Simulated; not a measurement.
# Molecular dynamics, with input and output: AlBH$_{3}$F (part 2 of 3)

AlBH$_{3}$F, SMILES [BH2][AlH][F]; RKS B3LYP/6-31G. It belongs to a series of runs on one base structure; here: dynamics from the last frame of an earlier run.

Geometry of the input (Å):
```
B  -0.8357  0.5901  -0.7995
Al 0.4416  -0.4867  0.7183
F  1.5787  -1.7666  0.3605
H  -1.0726  1.7411  -0.4428
H  -1.2603  -0.0011  -1.8297
H  0.5665  -0.6131  2.3102
```

Log, continued
```
md step    91: t =    45.50 fs  T =   571.6 K  F+E_penalty+E_count = -10037.91778823 eV  E_kin = 0.295533 eV  conserved = -10037.62587213 eV  (22 SCF iters)
md step    92: t =    46.00 fs  T =   526.1 K  F+E_penalty+E_count = -10037.89385880 eV  E_kin = 0.272017 eV  conserved = -10037.62553069 eV  (22 SCF iters)
md step    93: t =    46.50 fs  T =   475.1 K  F+E_penalty+E_count = -10037.86691035 eV  E_kin = 0.245640 eV  conserved = -10037.62502869 eV  (22 SCF iters)
md step    94: t =    47.00 fs  T =   433.5 K  F+E_penalty+E_count = -10037.84484009 eV  E_kin = 0.224146 eV  conserved = -10037.62451954 eV  (22 SCF iters)
md step    95: t =    47.50 fs  T =   416.3 K  F+E_penalty+E_count = -10037.83554493 eV  E_kin = 0.215244 eV  conserved = -10037.62419309 eV  (22 SCF iters)
md step    96: t =    48.00 fs  T =   433.0 K  F+E_penalty+E_count = -10037.84406750 eV  E_kin = 0.223856 eV  conserved = -10037.62417583 eV  (21 SCF iters)
md step    97: t =    48.50 fs  T =   484.1 K  F+E_penalty+E_count = -10037.87070394 eV  E_kin = 0.250294 eV  conserved = -10037.62445598 eV  (23 SCF iters)
md step    98: t =    49.00 fs  T =   561.6 K  F+E_penalty+E_count = -10037.91114909 eV  E_kin = 0.290395 eV  conserved = -10037.62489728 eV  (23 SCF iters)
md step    99: t =    49.50 fs  T =   652.6 K  F+E_penalty+E_count = -10037.95849738 eV  E_kin = 0.337431 eV  conserved = -10037.62532684 eV  (22 SCF iters)
md step   100: t =    50.00 fs  T =   743.9 K  F+E_penalty+E_count = -10038.00584700 eV  E_kin = 0.384620 eV  conserved = -10037.62562349 eV  (22 SCF iters)
md step   101: t =    50.50 fs  T =   825.9 K  F+E_penalty+E_count = -10038.04820869 eV  E_kin = 0.427007 eV  conserved = -10037.62574966 eV  (22 SCF iters)
md step   102: t =    51.00 fs  T =   893.9 K  F+E_penalty+E_count = -10038.08318668 eV  E_kin = 0.462165 eV  conserved = -10037.62573213 eV  (23 SCF iters)
md step   103: t =    51.50 fs  T =   947.5 K  F+E_penalty+E_count = -10038.11066411 eV  E_kin = 0.489918 eV  conserved = -10037.62562443 eV  (22 SCF iters)
md step   104: t =    52.00 fs  T =   989.5 K  F+E_penalty+E_count = -10038.13202877 eV  E_kin = 0.511598 eV  conserved = -10037.62547841 eV  (22 SCF iters)
md step   105: t =    52.50 fs  T =  1023.6 K  F+E_penalty+E_count = -10038.14937275 eV  E_kin = 0.529253 eV  conserved = -10037.62533226 eV  (22 SCF iters)
md step   106: t =    53.00 fs  T =  1054.1 K  F+E_penalty+E_count = -10038.16486789 eV  E_kin = 0.545027 eV  conserved = -10037.62521144 eV  (22 SCF iters)
md step   107: t =    53.50 fs  T =  1084.5 K  F+E_penalty+E_count = -10038.18033447 eV  E_kin = 0.560722 eV  conserved = -10037.62513308 eV  (22 SCF iters)
md step   108: t =    54.00 fs  T =  1116.9 K  F+E_penalty+E_count = -10038.19694727 eV  E_kin = 0.577497 eV  conserved = -10037.62510934 eV  (22 SCF iters)
md step   109: t =    54.50 fs  T =  1152.1 K  F+E_penalty+E_count = -10038.21502594 eV  E_kin = 0.595661 eV  conserved = -10037.62514942 eV  (22 SCF iters)
md step   110: t =    55.00 fs  T =  1188.5 K  F+E_penalty+E_count = -10038.23388920 eV  E_kin = 0.614526 eV  conserved = -10037.62525848 eV  (22 SCF iters)
md step   111: t =    55.50 fs  T =  1223.0 K  F+E_penalty+E_count = -10038.25179094 eV  E_kin = 0.632345 eV  conserved = -10037.62543400 eV  (23 SCF iters)
md step   112: t =    56.00 fs  T =  1250.2 K  F+E_penalty+E_count = -10038.26598357 eV  E_kin = 0.646380 eV  conserved = -10037.62566283 eV  (22 SCF iters)
md step   113: t =    56.50 fs  T =  1263.2 K  F+E_penalty+E_count = -10038.27295948 eV  E_kin = 0.653150 eV  conserved = -10037.62591618 eV  (22 SCF iters)
md step   114: t =    57.00 fs  T =  1255.1 K  F+E_penalty+E_count = -10038.26893441 eV  E_kin = 0.648916 eV  conserved = -10037.62614706 eV  (23 SCF iters)
md step   115: t =    57.50 fs  T =  1219.4 K  F+E_penalty+E_count = -10038.25061683 eV  E_kin = 0.630453 eV  conserved = -10037.62628817 eV  (22 SCF iters)
md step   116: t =    58.00 fs  T =  1152.9 K  F+E_penalty+E_count = -10038.21625643 eV  E_kin = 0.596091 eV  conserved = -10037.62626290 eV  (22 SCF iters)
md step   117: t =    58.50 fs  T =  1057.6 K  F+E_penalty+E_count = -10038.16678810 eV  E_kin = 0.546829 eV  conserved = -10037.62601366 eV  (22 SCF iters)
md step   118: t =    59.00 fs  T =   942.1 K  F+E_penalty+E_count = -10038.10662393 eV  E_kin = 0.487080 eV  conserved = -10037.62554653 eV  (23 SCF iters)
md step   119: t =    59.50 fs  T =   820.8 K  F+E_penalty+E_count = -10038.04342662 eV  E_kin = 0.424406 eV  conserved = -10037.62496948 eV  (22 SCF iters)
md step   120: t =    60.00 fs  T =   711.3 K  F+E_penalty+E_count = -10037.98635326 eV  E_kin = 0.367771 eV  conserved = -10037.62448005 eV  (23 SCF iters)
md step   121: t =    60.50 fs  T =   627.8 K  F+E_penalty+E_count = -10037.94303507 eV  E_kin = 0.324613 eV  conserved = -10037.62427490 eV  (24 SCF iters)
md step   122: t =    61.00 fs  T =   576.4 K  F+E_penalty+E_count = -10037.91663642 eV  E_kin = 0.298018 eV  conserved = -10037.62443210 eV  (24 SCF iters)
md step   123: t =    61.50 fs  T =   552.4 K  F+E_penalty+E_count = -10037.90470568 eV  E_kin = 0.285627 eV  conserved = -10037.62485856 eV  (24 SCF iters)
md step   124: t =    62.00 fs  T =   543.4 K  F+E_penalty+E_count = -10037.90056756 eV  E_kin = 0.280966 eV  conserved = -10037.62535118 eV  (24 SCF iters)
md step   125: t =    62.50 fs  T =   534.6 K  F+E_penalty+E_count = -10037.89637982 eV  E_kin = 0.276386 eV  conserved = -10037.62571622 eV  (24 SCF iters)
md step   126: t =    63.00 fs  T =   514.4 K  F+E_penalty+E_count = -10037.88612417 eV  E_kin = 0.265972 eV  conserved = -10037.62585178 eV  (24 SCF iters)
md step   127: t =    63.50 fs  T =   478.1 K  F+E_penalty+E_count = -10037.86727452 eV  E_kin = 0.247199 eV  conserved = -10037.62575667 eV  (24 SCF iters)
md step   128: t =    64.00 fs  T =   427.6 K  F+E_penalty+E_count = -10037.84093421 eV  E_kin = 0.221109 eV  conserved = -10037.62549376 eV  (23 SCF iters)
md step   129: t =    64.50 fs  T =   370.3 K  F+E_penalty+E_count = -10037.81093660 eV  E_kin = 0.191448 eV  conserved = -10037.62514941 eV  (23 SCF iters)
md step   130: t =    65.00 fs  T =   316.0 K  F+E_penalty+E_count = -10037.78251385 eV  E_kin = 0.163364 eV  conserved = -10037.62480846 eV  (23 SCF iters)
md step   131: t =    65.50 fs  T =   274.8 K  F+E_penalty+E_count = -10037.76094623 eV  E_kin = 0.142066 eV  conserved = -10037.62454126 eV  (23 SCF iters)
md step   132: t =    66.00 fs  T =   254.7 K  F+E_penalty+E_count = -10037.75041946 eV  E_kin = 0.131690 eV  conserved = -10037.62439634 eV  (20 SCF iters)
md step   133: t =    66.50 fs  T =   260.2 K  F+E_penalty+E_count = -10037.75322847 eV  E_kin = 0.134511 eV  conserved = -10037.62439442 eV  (20 SCF iters)
md step   134: t =    67.00 fs  T =   291.3 K  F+E_penalty+E_count = -10037.76942519 eV  E_kin = 0.150590 eV  conserved = -10037.62452733 eV  (20 SCF iters)
md step   135: t =    67.50 fs  T =   344.0 K  F+E_penalty+E_count = -10037.79692838 eV  E_kin = 0.177880 eV  conserved = -10037.62476381 eV  (22 SCF iters)
md step   136: t =    68.00 fs  T =   411.4 K  F+E_penalty+E_count = -10037.83200471 eV  E_kin = 0.212691 eV  conserved = -10037.62506082 eV  (23 SCF iters)
md step   137: t =    68.50 fs  T =   484.2 K  F+E_penalty+E_count = -10037.86994962 eV  E_kin = 0.250366 eV  conserved = -10037.62537402 eV  (23 SCF iters)
md step   138: t =    69.00 fs  T =   553.1 K  F+E_penalty+E_count = -10037.90580523 eV  E_kin = 0.285987 eV  conserved = -10037.62566269 eV  (23 SCF iters)
md step   139: t =    69.50 fs  T =   609.3 K  F+E_penalty+E_count = -10037.93503560 eV  E_kin = 0.315056 eV  conserved = -10037.62588773 eV  (23 SCF iters)
md step   140: t =    70.00 fs  T =   646.3 K  F+E_penalty+E_count = -10037.95417008 eV  E_kin = 0.334141 eV  conserved = -10037.62600887 eV  (23 SCF iters)
md step   141: t =    70.50 fs  T =   660.5 K  F+E_penalty+E_count = -10037.96143910 eV  E_kin = 0.341505 eV  conserved = -10037.62598894 eV  (23 SCF iters)
md step   142: t =    71.00 fs  T =   653.0 K  F+E_penalty+E_count = -10037.95732688 eV  E_kin = 0.337650 eV  conserved = -10037.62580946 eV  (23 SCF iters)
md step   143: t =    71.50 fs  T =   629.6 K  F+E_penalty+E_count = -10037.94480110 eV  E_kin = 0.325517 eV  conserved = -10037.62549448 eV  (23 SCF iters)
md step   144: t =    72.00 fs  T =   599.6 K  F+E_penalty+E_count = -10037.92888094 eV  E_kin = 0.310042 eV  conserved = -10037.62512500 eV  (23 SCF iters)
md step   145: t =    72.50 fs  T =   574.2 K  F+E_penalty+E_count = -10037.91535697 eV  E_kin = 0.296895 eV  conserved = -10037.62482293 eV  (23 SCF iters)
md step   146: t =    73.00 fs  T =   562.2 K  F+E_penalty+E_count = -10037.90893071 eV  E_kin = 0.290669 eV  conserved = -10037.62469891 eV  (22 SCF iters)
md step   147: t =    73.50 fs  T =   567.2 K  F+E_penalty+E_count = -10037.91155095 eV  E_kin = 0.293274 eV  conserved = -10037.62479211 eV  (23 SCF iters)
md step   148: t =    74.00 fs  T =   586.7 K  F+E_penalty+E_count = -10037.92181814 eV  E_kin = 0.303369 eV  conserved = -10037.62504789 eV  (23 SCF iters)
md step   149: t =    74.50 fs  T =   613.3 K  F+E_penalty+E_count = -10037.93578204 eV  E_kin = 0.317118 eV  conserved = -10037.62535168 eV  (23 SCF iters)
these checks for a lower state are left out or cut short: starts, cluster_reference, orbital_swaps, neighbouring_geometries, increment
476 factors; integrals over basis functions are off by at most 2.4e-4 eV
mean field -10037.94865484 eV, -368.8878090994 hartree, gradient 2.7e-5 eV, S^2 0.000000; 0 other end points of the search recorded, 0 dependent functions left out
the calculation of the forces begins
reference -10037.94890749 eV, -368.8878183840 hartree; 15, 15 occupied and 22, 22 virtual orbitals, 476 factors
476 factors; integrals over basis functions are off by at most 2.4e-4 eV
mean field -10037.94865484 eV, -368.8878090994 hartree, gradient 2.7e-5 eV, S^2 0.000000; 1 other end points of the search recorded, 0 dependent functions left out
the calculation of the forces begins
reference -10037.94890749 eV, -368.8878183840 hartree; 15, 15 occupied and 22, 22 virtual orbitals, 476 factors
md step   150: t =    75.00 fs  T =   638.0 K  F+E_penalty+E_count = -10037.94865484 eV  E_kin = 0.329848 eV  conserved = -10037.62559070 eV  (22 SCF iters)
```

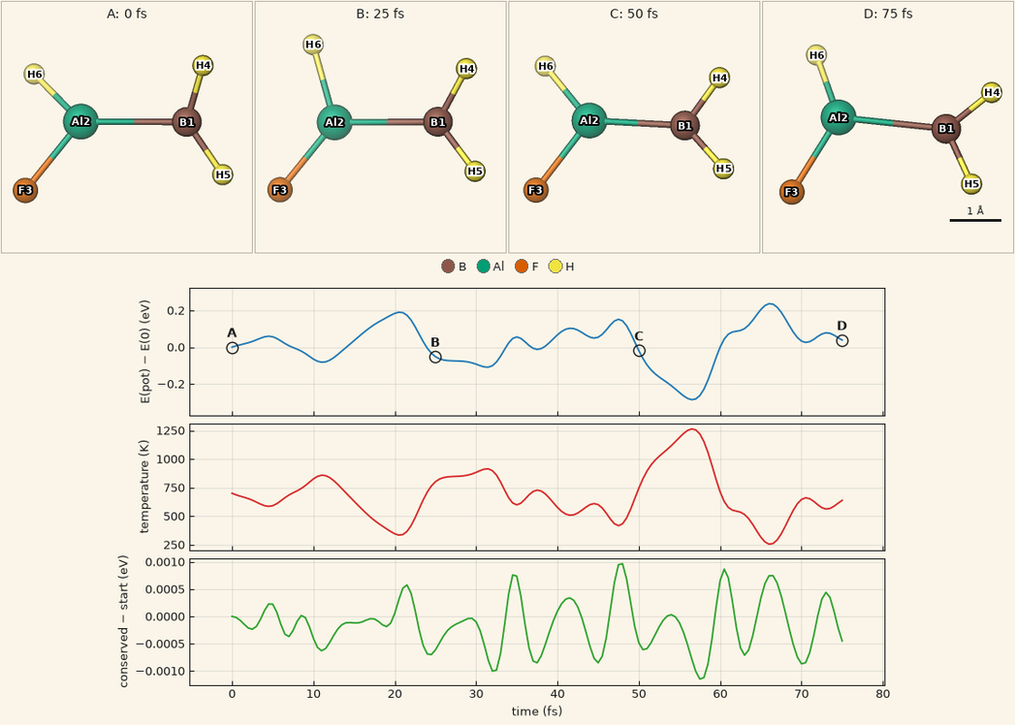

**Figure 1.** Frames of the molecular dynamics (ball-and-stick, seen at a tilt) above the curves, on which the letters mark them. The trajectory kept here has 151 frames over 75 fs. The temperature starts at 700 K, ranges from 255 to 1263 K and averages 673 K over the second half. The potential energy ends 0.038 eV above its first value. The conserved quantity stays within 0.0021 eV. After an unweighted best fit of the last frame on the first, the root-mean-square displacement is 0.29 Å.

```
Total energy: -10037.94890749 eV, -368.8878183840 hartree
Atom 0 at    -0.792566     0.510204    -0.830156 Å, force     0.482013    -1.110047    -0.608618 eV/Å
Atom 1 at     0.493799    -0.466778     0.835693 Å, force    -1.099369     0.251938    -1.263708 eV/Å
Atom 2 at     1.505895    -1.751374     0.236355 Å, force    -0.143886     0.466657     0.447794 eV/Å
Atom 3 at    -1.523984     1.423681    -0.902308 Å, force    -0.180036     0.884194     0.896085 eV/Å
Atom 4 at    -0.928278     0.009138    -1.945819 Å, force     0.579378    -0.355606     0.636542 eV/Å
Atom 5 at     0.198838    -0.270240     2.410863 Å, force     0.361900    -0.137136    -0.108095 eV/Å
Dipole moment:    -0.161156     0.371867     0.117667 e Å
```

Trajectory as extended XYZ (Å, eV, eV/Å), 31 of the 151 frames kept, from step=0 to step=150
```
6
Properties=species:S:1:pos:R:3:forces:R:3 step=0 time_fs=0.0 energy=-10037.98707 temperature=700.0
B    -0.8357    0.5901   -0.7995    0.2837  -0.5343   0.2165
Al    0.4416   -0.4867    0.7183    0.2069  -0.8341  -0.2695
F     1.5787   -1.7666    0.3605   -0.2662   0.4302  -0.5979
H    -1.0726    1.7411   -0.4428   -0.1295  -0.6184  -0.6995
H    -1.2603   -0.0011   -1.8297    0.3560   0.9387   1.1392
H     0.5665   -0.6131    2.3102   -0.4509   0.6178   0.2111
6
Properties=species:S:1:pos:R:3:forces:R:3 step=5 time_fs=2.5 energy=-10037.95600 temperature=639.5
B    -0.8517    0.6032   -0.8187    0.9662   0.2983   1.9905
Al    0.4363   -0.4870    0.7229    0.4799  -0.9320  -0.3361
F     1.5922   -1.7802    0.3573   -0.6336   0.7589  -0.3556
H    -1.0743    1.7557   -0.3737   -0.1464  -1.0478  -1.0998
H    -1.1978    0.0009   -1.7809   -0.2873   0.4449  -0.1994
H     0.5660   -0.5046    2.3318   -0.3788   0.4776   0.0005
6
Properties=species:S:1:pos:R:3:forces:R:3 step=10 time_fs=5.0 energy=-10037.93056 temperature=591.2
B    -0.8623    0.6176   -0.8269    1.6423   0.1564   3.1206
Al    0.4320   -0.4894    0.7269    0.6411  -0.8648  -0.2836
F     1.6037   -1.7915    0.3531   -0.9121   1.0028  -0.1128
H    -1.0856    1.7136   -0.3673   -0.3209  -0.2159  -0.8472
H    -1.1520    0.0274   -1.7453   -0.7756  -0.3381  -1.5956
H     0.5430   -0.3679    2.3530   -0.2748   0.2595  -0.2814
6
Properties=species:S:1:pos:R:3:forces:R:3 step=15 time_fs=7.5 energy=-10037.98929 temperature=704.1
B    -0.8640    0.6316   -0.8194    1.6085  -2.2117   1.2496
Al    0.4291   -0.4937    0.7302    0.6856  -0.6417  -0.2540
F     1.6124   -1.7996    0.3484   -1.1082   1.1694   0.1006
H    -1.1169    1.6638   -0.4085   -0.6469   1.4555  -0.0762
H    -1.1477    0.0418   -1.7911   -0.3924   0.2421  -0.5288
H     0.5037   -0.2160    2.3578   -0.1466  -0.0136  -0.4912
6
Properties=species:S:1:pos:R:3:forces:R:3 step=20 time_fs=10.0 energy=-10038.05206 temperature=825.4
B    -0.8571    0.6345   -0.8046    0.8919  -2.3645  -0.2365
Al    0.4277   -0.4993    0.7330    0.6297  -0.3275  -0.3347
F     1.6175   -1.8040    0.3441   -1.2227   1.2605   0.2697
H    -1.1842    1.6890   -0.4587   -0.4035   0.9346  -0.0388
H    -1.1666    0.0698   -1.8678    0.1119   0.7774   0.8719
H     0.4557   -0.0648    2.3340   -0.0073  -0.2806  -0.5318
6
Properties=species:S:1:pos:R:3:forces:R:3 step=25 time_fs=12.5 energy=-10038.04439 temperature=810.8
B    -0.8454    0.6252   -0.7905   -0.1483  -0.3037  -0.3872
Al    0.4277   -0.5058    0.7350    0.5131  -0.0292  -0.5352
F     1.6188   -1.8045    0.3406   -1.2476   1.2668   0.3896
H    -1.2723    1.7633   -0.5119    0.4447  -0.9643  -0.1935
H    -1.1803    0.1403   -1.8983    0.3095   0.5030   1.0858
H     0.4072    0.0700    2.2795    0.1286  -0.4726  -0.3595
6
Properties=species:S:1:pos:R:3:forces:R:3 step=30 time_fs=15.0 energy=-10037.95089 temperature=630.3
B    -0.8342    0.6138   -0.7783   -0.5035   0.9371   0.0753
Al    0.4289   -0.5123    0.7357    0.3413   0.2027  -0.8530
F     1.6161   -1.8009    0.3383   -1.1779   1.1796   0.4593
H    -1.3359    1.7872   -0.5739    0.9065  -1.5148   0.1634
H    -1.1771    0.2385   -1.8694    0.1876  -0.2628   0.1533
H     0.3663    0.1771    2.2043    0.2459  -0.5419   0.0016
6
Properties=species:S:1:pos:R:3:forces:R:3 step=35 time_fs=17.5 energy=-10037.86413 temperature=462.7
B    -0.8254    0.6070   -0.7656   -0.1368   0.7397   0.6189
Al    0.4308   -0.5183    0.7346    0.1198   0.3870  -1.1855
F     1.6098   -1.7937    0.3375   -1.0167   0.9978   0.4767
H    -1.3484    1.7272   -0.6252    0.7175  -0.6425   0.7430
H    -1.1632    0.3210   -1.8334   -0.0153  -0.9789  -1.0732
H     0.3399    0.2523    2.1296    0.3315  -0.5031   0.4200
6
Properties=species:S:1:pos:R:3:forces:R:3 step=40 time_fs=20.0 energy=-10037.80326 temperature=345.3
B    -0.8173    0.6035   -0.7502    0.4366  -1.1978  -0.4253
Al    0.4329   -0.5235    0.7308   -0.1166   0.5991  -1.2941
F     1.6002   -1.7832    0.3382   -0.7710   0.7234   0.4341
H    -1.3217    1.6347   -0.6325   -0.1535   1.3015   1.2078
H    -1.1477    0.3488   -1.8522    0.2239  -0.9719  -0.6002
H     0.3333    0.2975    2.0792    0.3807  -0.4543   0.6778
```

The B3LYP/6-31G dynamics run behind this (6 atoms in its input) took 2.4 min on one thread of Intel Xeon at 2.6 GHz (Ice Lake), with a peak memory of 0.11 GiB. The command was `dft run input.yaml --threads 1 --pin off --max-ram 2048MiB --backend cpu --events-out ev --progress --plain --runs-dir out`. The host was shared with other jobs. The program was a development build.
